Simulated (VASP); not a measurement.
SnO: potential calculation

The run: potential calculation of SnO (4 atoms in the cell). Method and program: Kohn-Sham DFT of a periodic cell, r2SCAN, VASP PAW PBE potentials, recommended, no spin polarisation (VASP 6.6.1).

The structure was built on a prototype by a generator; it need not be a known phase.

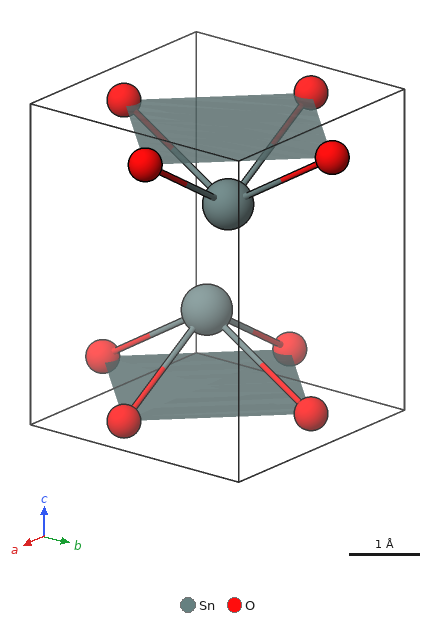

*The structure as given in the input (polyhedral view of the cell of the calculation, seen at an oblique angle; polyhedra are completed across the faces of the cell).*

Summary:

- outcome: converged
- space group (tolerance 0.01 Å): P4/nmm (129)
- electrons treated: 40
- free energy: −66.9046 eV
- Fermi energy of the self-consistent step: 7.087 eV
- gap on the k-point mesh: 0.30 eV
- pressure: 0.07 GPa
- largest force (length of the vector): 0.005 eV/Å
- hardware: 1 thread of Intel Xeon (Granite Rapids), 64 GiB of memory available, shared host
- wall time: 4.8 min
- peak memory: 0.28 GiB

INCAR:
```
PREC = Accurate
ENCUT = 520
EDIFF = 1E-7
ISMEAR = 0
SIGMA = 0.02
LREAL = False
LASPH = True
NELM = 80
ALGO = Normal
ISIF = 2
LWAVE = False
LCHARG = True
METAGGA = R2SCAN
LMIXTAU = True
LVHAR = True
```

KPOINTS:
```
Automatic mesh
0
Gamma
  10 10 8
```

POSCAR:
```
SnO                                     
1.0
    3.8125782427     -0.0000000000      0.0000000000
    0.0000000000      3.8125782427      0.0000000000
   -0.0000000000     -0.0000000000      4.9000353253
  Sn              O             
     2     2
Direct
     0.2500000000000000    0.2500000000000000    0.2350061844879316
     0.7500000000000000    0.7500000000000000    0.7649938155120682
     0.7500000000000000    0.2500000000000000    0.0000000000000000
     0.2500000000000000    0.7500000000000000    0.0000000000000000
```

Run as:
```bash
cat potpaw_PBE.64/Sn_d/POTCAR potpaw_PBE.64/O/POTCAR > POTCAR
mpirun -np 1 vasp_std > vasp.out
```

OSZICAR:
```
N       E                     dE             d eps       ncg     rms          rms(c)
DAV:   1     0.373656141542E+03    0.37366E+03   -0.21894E+04  5144   0.260E+03
DAV:   2    -0.204012375671E+02   -0.39406E+03   -0.38725E+03  5560   0.592E+02
DAV:   3    -0.768423501144E+02   -0.56441E+02   -0.55889E+02  5976   0.203E+02
DAV:   4    -0.790980897692E+02   -0.22557E+01   -0.22535E+01  5840   0.446E+01
DAV:   5    -0.791641383614E+02   -0.66049E-01   -0.66035E-01  6416   0.763E+00    0.110E+01
DAV:   6    -0.686598701504E+02    0.10504E+02   -0.16277E+01  7768   0.554E+01    0.407E+00
DAV:   7    -0.662740620587E+02    0.23858E+01   -0.24023E+00  5432   0.110E+01    0.251E+00
DAV:   8    -0.695607421764E+02   -0.32867E+01   -0.13576E+00  5480   0.117E+01    0.981E-01
DAV:   9    -0.667364252031E+02    0.28243E+01   -0.59713E-01  5120   0.620E+00    0.422E-01
DAV:  10    -0.668909491500E+02   -0.15452E+00   -0.15865E-01  5624   0.325E+00    0.326E-01
DAV:  11    -0.668548734398E+02    0.36076E-01   -0.33749E-02  5648   0.155E+00    0.204E-01
DAV:  12    -0.669001039229E+02   -0.45230E-01   -0.20566E-02  6216   0.127E+00    0.802E-02
DAV:  13    -0.669035729065E+02   -0.34690E-02   -0.45160E-03  6896   0.769E-01    0.504E-02
DAV:  14    -0.669039414901E+02   -0.36858E-03   -0.93749E-04  7696   0.280E-01    0.216E-02
DAV:  15    -0.669044286503E+02   -0.48716E-03   -0.18993E-04  5776   0.133E-01    0.186E-02
DAV:  16    -0.669044645772E+02   -0.35927E-04   -0.20985E-04  6840   0.150E-01    0.375E-03
DAV:  17    -0.669045526526E+02   -0.88075E-04   -0.41314E-05  5360   0.589E-02    0.195E-03
DAV:  18    -0.669045532162E+02   -0.56357E-06   -0.15324E-06  6408   0.130E-02    0.133E-03
DAV:  19    -0.669045598675E+02   -0.66514E-05   -0.57771E-06  6296   0.254E-02    0.152E-03
DAV:  20    -0.669045602615E+02   -0.39400E-06   -0.28786E-07  4792   0.566E-03    0.876E-04
DAV:  21    -0.669045603837E+02   -0.12214E-06   -0.66757E-08  3288   0.240E-03    0.333E-04
DAV:  22    -0.669045604410E+02   -0.57287E-07   -0.45791E-08  2992   0.206E-03
   1 F= -.66904560E+02 E0= -.66904560E+02  d E =-.250586E-24
```

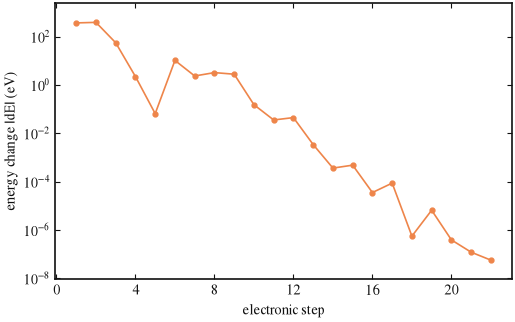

*Convergence of the self-consistent field: energy change |dE| against the electronic step.*

It takes 22 electronic steps. The density is held fixed in the first few steps, and dE rises again when its update begins.

Parts of OUTCAR:
```
PREC = Accurate
   ENCUT = 520
   EDIFF = 1E-7
   ISMEAR = 0
   LREAL = False
   LASPH = True
   NELM = 80
   ISIF = 2
   METAGGA = R2SCAN

 ion  position               nearest neighbor table
   1  0.250  0.250  0.235-   3 2.23   4 2.23   4 2.23   3 2.23   2 3.55   2 3.55   2 3.55   2 3.55
                             2 3.74   2 3.74   2 3.74   2 3.74
   2  0.750  0.750  0.765-   3 2.23   4 2.23   3 2.23   4 2.23   1 3.55   1 3.55   1 3.55   1 3.55
                             1 3.74   1 3.74   1 3.74   1 3.74
   3  0.750  0.250  0.000-   1 2.23   2 2.23   2 2.23   1 2.23
   4  0.250  0.750  0.000-   1 2.23   2 2.23   1 2.23   2 2.23

  LATTYP: Found a simple tetragonal cell.
 ALAT       =     3.8125782427
 C/A-ratio  =     1.2852287910

  Lattice vectors:

 A1 = (   3.8125782427,   0.0000000000,   0.0000000000)
 A2 = (   0.0000000000,   3.8125782427,   0.0000000000)
 A3 = (   0.0000000000,   0.0000000000,   4.9000353253)

Analysis of symmetry for initial positions (statically):
=====================================================================
 Subroutine PRICEL returns:
 Original cell was already a primitive cell.

 Routine SETGRP: Setting up the symmetry group for a
 simple tetragonal supercell.

 Subroutine GETGRP returns: Found 16 space group operations
 (whereof  4 operations were pure point group operations)
 out of a pool of 16 trial point group operations.

The static configuration has the point symmetry C_2h.
 The point group associated with its full space group is D_4h.

Analysis of symmetry for dynamics (positions and initial velocities):
=====================================================================
 Subroutine PRICEL returns:
 Original cell was already a primitive cell.

 Routine SETGRP: Setting up the symmetry group for a
 simple tetragonal supercell.

 Subroutine GETGRP returns: Found 16 space group operations
 (whereof  4 operations were pure point group operations)
 out of a pool of 16 trial point group operations.

The dynamic configuration has the point symmetry C_2h.
 The point group associated with its full space group is D_4h.

 Subroutine INISYM returns: Found 16 space group operations
 (whereof  4 operations are pure point group operations),
 and found     1 'primitive' translations

----------------------------------------------------------------------------------------

                                     Primitive cell

  volume of cell :      71.2257

  direct lattice vectors                    reciprocal lattice vectors
     3.812578243  0.000000000  0.000000000     0.262289699  0.000000000  0.000000000
     0.000000000  3.812578243  0.000000000     0.000000000  0.262289699  0.000000000
     0.000000000  0.000000000  4.900035325     0.000000000  0.000000000  0.204080161

  length of vectors
     3.812578243  3.812578243  4.900035325     0.262289699  0.262289699  0.204080161

  position of ions in fractional coordinates (direct lattice)
     0.250000000  0.250000000  0.235006184
     0.750000000  0.750000000  0.764993816
     0.750000000  0.250000000  0.000000000
     0.250000000  0.750000000  0.000000000

  ion indices of the primitive-cell ions
   primitive index   ion index
                 1           1
                 2           2
                 3           3
                 4           4

----------------------------------------------------------------------------------------

 KPOINTS: Automatic mesh

Automatic generation of k-mesh.
 Grid dimensions read from file:
 generate k-points for:   10   10    8

 Generating k-lattice:

  Cartesian coordinates                     Fractional coordinates (reciprocal lattice)
     0.026228970  0.000000000  0.000000000     0.100000000  0.000000000  0.000000000
     0.000000000  0.026228970  0.000000000     0.000000000  0.100000000  0.000000000
     0.000000000  0.000000000  0.025510020     0.000000000  0.000000000  0.125000000

  Length of vectors
     0.026228970  0.026228970  0.025510020

  Shift w.r.t. Gamma in fractional coordinates (k-lattice)
     0.000000000  0.000000000  0.000000000

 Subroutine IBZKPT returns following result:
 ===========================================

 Found    105 irreducible k-points:

 Following reciprocal coordinates:
            Coordinates               Weight
  0.000000  0.000000  0.000000      1.000000
  0.100000  0.000000  0.000000      4.000000
  0.200000  0.000000  0.000000      4.000000
  0.300000  0.000000  0.000000      4.000000
  0.400000  0.000000  0.000000      4.000000
  0.500000  0.000000  0.000000      2.000000
  0.100000  0.100000  0.000000      4.000000
  0.200000  0.100000  0.000000      8.000000
  0.300000  0.100000  0.000000      8.000000
  0.400000  0.100000  0.000000      8.000000
  0.500000  0.100000  0.000000      4.000000
  0.200000  0.200000  0.000000      4.000000
  0.300000  0.200000  0.000000      8.000000
  0.400000  0.200000  0.000000      8.000000
  0.500000  0.200000  0.000000      4.000000
  0.300000  0.300000  0.000000      4.000000
  0.400000  0.300000  0.000000      8.000000
  0.500000  0.300000  0.000000      4.000000
  0.400000  0.400000  0.000000      4.000000
  0.500000  0.400000  0.000000      4.000000
  0.500000  0.500000  0.000000      1.000000
  0.000000  0.000000  0.125000      2.000000
  0.100000  0.000000  0.125000      8.000000
  0.200000  0.000000  0.125000      8.000000
 [... further k-points ...]
   k-points           NKPTS =    105   k-points in BZ     NKDIM =    105   number of bands    NBANDS=     24
   number of dos      NEDOS =    301   number of ions     NIONS =      4
   total plane-waves  NPLWV =  28224
   dimension x,y,z NGX =    28 NGY =   28 NGZ =   36
   dimension x,y,z NGXF=    56 NGYF=   56 NGZF=   72
   ions per type =               2   2
   NGX,Y,Z   is equivalent  to a cutoff of  12.21, 12.21, 12.21 a.u.
   NGXF,Y,Z  is equivalent  to a cutoff of  24.42, 24.42, 24.43 a.u.
 SYSTEM =  unknown system
   PREC   = accura    normal or accurate (medium, high low for compatibility)
   ISTART =      0    job   : 0-new  1-cont  2-samecut
   ICHARG =      2    charge: 1-file 2-atom 10-const
   ISPIN  =      1    spin polarized calculation?
   LNONCOLLINEAR =      F non collinear calculations
   LSORBIT =      F    spin-orbit coupling
   LASPH  =      T    aspherical Exc in radial PAW
   ENCUT  =  520.0 eV  38.22 Ry    6.18 a.u.   7.09  7.09  9.11*2*pi/ulx,y,z
   NELM   =     80;   NELMIN=  2; NELMDL= -5     # of ELM steps
   EDIFF  = 0.1E-06   stopping-criterion for ELM
   LREAL  =      F    real-space projection
   EDIFFG = 0.1E-05   stopping-criterion for IOM
   NSW    =      0    number of steps for IOM
   IBRION =     -1    ionic relax: 0-MD 1-quasi-New 2-CG
   NFREE  =      0    steps in history (QN), initial steepest desc. (CG)
   ISIF   =      2    stress and relaxation
   ISYM   =      2    0-nonsym 1-usesym 2-fastsym
   POTIM  = 0.5000    time-step for ionic-motion
   TEBEG  =    0.0;   TEEND  =   0.0 temperature during run
   PSTRESS=    0.0 pullay stress
   NELECT =      40.0000    total number of electrons
   NUPDOWN=      -1.0000    fix difference up-down
   EMIN   =  10.00;   EMAX   =-10.00  energy-range for DOS
   EFERMI =   0.00;   METHOD = LEGACY
   ISMEAR =     0;   SIGMA  =   0.02  broadening in eV -4-tet -1-fermi 0-gaus
   EFERMI_NEDOS =   21; number of points for ismear=-14 and -15
   IALGO  =     38    algorithm
   IMIX   =      4    mixing-type and parameters
     AMIX     =   0.40;   BMIX     =  1.00
     AMIX_MAG =   1.60;   BMIX_MAG =  1.00
  volume/ion in A,a.u.               =      17.81       120.16
  Fermi-wavevector in a.u.,A,eV,Ry     =   1.350670  2.552396 24.821236  1.824309
  Thomas-Fermi vector in A             =   2.478155
   LORBIT       =      0    0 simple, 1 ext, 2 COOP (PROOUT), +10 PAW based schemes
   METAGGA = R2SCAN    functional components
   LHFCALC =     F    Hartree Fock is set to
   AEXX    =    0.0000 exact exchange contribution
   IVDW    =     0    specifies the selected vdW correction
   LEPSILON=     F    determine dielectric tensor
   LRPA    =     F    only Hartree local field effects (RPA)
 non-spin polarized calculation
 Gauss-broadening in eV      SIGMA  =   0.02
  energy-cutoff  :      520.00
  volume of cell :       71.23
 maximum number of plane-waves:      1944
   NGX = 15   NGY = 15   NGZ = 19

 number of electron      39.9999977 magnetization

 Free energy of the ion-electron system (eV)
  ---------------------------------------------------
  ext. energy  EPLUGINS =         0.00000000
  ---------------------------------------------------
  free energy    TOTEN  =       -66.90456044 eV

  energy without entropy =      -66.90456044  energy(sigma->0) =      -66.90456044

 E-fermi :   7.0868     XC(G=0): -10.8336     alpha+bet :-12.2514

 val. band max:        6.9518868770   @ k =   0.0000   0.0000   0.0000
 cond. band min:       7.2469750049   @ k =   0.5000   0.5000   0.0000
 fundamental gap:      0.2950881279
 Fermi energy:         7.0867601438

 k-point     1 :       0.0000    0.0000    0.0000
  band No.  band energies     occupation
      1     -15.9656      2.00000
      2     -15.4200      2.00000
      3     -15.4054      2.00000
      4     -15.4054      2.00000
      5     -15.3605      2.00000
      6     -15.3367      2.00000
      7     -15.3154      2.00000
      8     -15.3073      2.00000
      9     -15.2800      2.00000
     10     -15.2800      2.00000
     11     -14.5322      2.00000
     12     -11.8569      2.00000
     13      -1.0161      2.00000
     14       0.0601      2.00000
     15       0.3027      2.00000
     16       0.3027      2.00000
     17       3.1139      2.00000
     18       3.4198      2.00000
     19       3.4198      2.00000
     20       6.9519      2.00000
     21       9.3181      0.00000
     22      11.4446      0.00000
     23      11.8918      0.00000
     24      11.8918      0.00000

 k-point     2 :       0.1000    0.0000    0.0000
  band No.  band energies     occupation
      1     -15.9599      2.00000
      2     -15.4220      2.00000
      3     -15.4038      2.00000
      4     -15.4030      2.00000
      5     -15.3786      2.00000
      6     -15.3615      2.00000
      7     -15.3332      2.00000
      8     -15.3092      2.00000
      9     -15.2820      2.00000
     10     -15.2698      2.00000
     11     -14.4238      2.00000
     12     -11.9057      2.00000
     13      -1.0572      2.00000
     14       0.0792      2.00000
     15       0.3565      2.00000
     16       0.3690      2.00000
     17       2.9618      2.00000
     18       3.3296      2.00000
     19       3.3340      2.00000
     20       6.9297      2.00000
     21       9.6194      0.00000
     22      10.9688      0.00000
     23      11.8407      0.00000
     24      11.9586      0.00000

 k-point     3 :       0.2000    0.0000    0.0000
  band No.  band energies     occupation
      1     -15.9436      2.00000
      2     -15.5215      2.00000
      3     -15.3988      2.00000
      4     -15.3965      2.00000
      5     -15.3925      2.00000
      6     -15.3641      2.00000
      7     -15.3230      2.00000
      8     -15.3141      2.00000
      9     -15.2880      2.00000
     10     -15.2665      2.00000
     11     -14.1590      2.00000
     12     -12.0523      2.00000
     13      -1.1391      2.00000
     14       0.0748      2.00000
     15       0.5212      2.00000
     16       0.5635      2.00000
     17       2.6430      2.00000
     18       3.0732      2.00000
     19       3.1452      2.00000
     20       6.6732      2.00000
     21      10.2024      0.00000
     22      10.3374      0.00000
     23      12.1393      0.00000
     24      12.1962      0.00000

 k-point     4 :       0.3000    0.0000    0.0000
  band No.  band energies     occupation
      1     -15.9174      2.00000
      2     -15.6451      2.00000
      3     -15.3904      2.00000
      4     -15.3876      2.00000
      5     -15.3794      2.00000
      6     -15.3672      2.00000
      7     -15.3193      2.00000
      8     -15.3078      2.00000
      9     -15.2970      2.00000
     10     -15.2665      2.00000
     11     -13.8090      2.00000
     12     -12.2945      2.00000
     13      -1.1699      2.00000
     14      -0.0952      2.00000
     15       0.7957      2.00000
     16       0.8729      2.00000
     17       2.3717      2.00000
     18       2.6885      2.00000
     19       3.0388      2.00000
     20       5.9526      2.00000
     21       9.9675      0.00000
     22      10.8711      0.00000
     23      12.0000      0.00000
     24      12.4569      0.00000

 k-point     5 :       0.4000    0.0000    0.0000
  band No.  band energies     occupation
      1     -15.8794      2.00000
      2     -15.7476      2.00000
      3     -15.3809      2.00000
      4     -15.3791      2.00000
      5     -15.3723      2.00000
      6     -15.3701      2.00000
      7     -15.3211      2.00000
      8     -15.3076      2.00000
      9     -15.2910      2.00000
     10     -15.2692      2.00000
     11     -13.4132      2.00000
     12     -12.6207      2.00000
     13      -1.0697      2.00000
     14      -0.4445      2.00000
     15       1.1637      2.00000
     16       1.2751      2.00000
     17       2.0265      2.00000
     18       2.2264      2.00000
     19       3.3488      2.00000
     20       4.9833      2.00000
     21      10.1001      0.00000
     22      10.6727      0.00000
     23      12.6606      0.00000
     24      12.8246      0.00000

 [... the levels of 18 k-points are left out ...]

 k-point    24 :       0.2000    0.0000    0.1250
  band No.  band energies     occupation
      1     -15.9424      2.00000
      2     -15.5265      2.00000
      3     -15.3967      2.00000
      4     -15.3951      2.00000
      5     -15.3931      2.00000
      6     -15.3614      2.00000
      7     -15.3210      2.00000
      8     -15.3173      2.00000
      9     -15.2875      2.00000
     10     -15.2683      2.00000
     11     -14.1545      2.00000
     12     -12.0517      2.00000
     13      -1.4022      2.00000
     14       0.1467      2.00000
     15       0.5759      2.00000
     16       0.7825      2.00000
     17       2.6586      2.00000
     18       3.0721      2.00000
     19       3.1933      2.00000
     20       6.5618      2.00000
     21       9.8631      0.00000
     22      10.1915      0.00000
     23      11.7184      0.00000
     24      12.3881      0.00000

 [... further k-points ...]

------------------------ aborting loop because EDIFF is reached ----------------------------------------

  FORCE on cell =-STRESS in cart. coord.  units (eV):
  Direction    XX          YY          ZZ          XY          YZ          ZX
  --------------------------------------------------------------------------------------
  -------------------------------------------------------------------------------------
  Total        0.0304261      0.0304261      0.0373741      0.0000000      0.0000000      0.0000000
  in kB        0.6844159      0.6844159      0.8407061      0.0000000      0.0000000      0.0000000
  external PRESSURE =       0.7365126 kB  Pullay stress =       0.0000000 kB

 VOLUME and BASIS-vectors are now :
 -----------------------------------------------------------------------------
  energy-cutoff  :      520.00
  volume of cell :       71.23
      direct lattice vectors                 reciprocal lattice vectors
     3.812578243  0.000000000  0.000000000     0.262289699  0.000000000  0.000000000
     0.000000000  3.812578243  0.000000000     0.000000000  0.262289699  0.000000000
     0.000000000  0.000000000  4.900035325     0.000000000  0.000000000  0.204080161

 POSITION                                       TOTAL-FORCE (eV/Angst)
 -----------------------------------------------------------------------------------
      0.95314      0.95314      1.15154         0.000000      0.000000      0.004960
      2.85943      2.85943      3.74850         0.000000      0.000000     -0.004960
      2.85943      0.95314      0.00000         0.000000     -0.000000     -0.000000
      0.95314      2.85943      0.00000        -0.000000     -0.000000      0.000000
 -----------------------------------------------------------------------------------
    total drift:                                0.000000      0.000000      0.000000

  FREE ENERGIE OF THE ION-ELECTRON SYSTEM (eV)
  ---------------------------------------------------
  free  energy   TOTEN  =       -66.9045604410 eV

  energy  without entropy=      -66.9045604410  energy(sigma->0) =      -66.90456044
```

CONTCAR:
```
SnO
   1.00000000000000
     3.8125782426999999    0.0000000000000000    0.0000000000000000
     0.0000000000000000    3.8125782426999999    0.0000000000000000
     0.0000000000000000    0.0000000000000000    4.9000353253000002
  Sn              O
     2     2
Direct
     0.2500000000000000    0.2500000000000000    0.2350061844879292
     0.7500000000000000    0.7500000000000000    0.7649938155120708
     0.7500000000000000    0.2500000000000000    0.0000000000000000
     0.2500000000000000    0.7500000000000000    0.0000000000000000

  0.00000000E+00  0.00000000E+00  0.00000000E+00
  0.00000000E+00  0.00000000E+00  0.00000000E+00
  0.00000000E+00  0.00000000E+00  0.00000000E+00
  0.00000000E+00  0.00000000E+00  0.00000000E+00
```
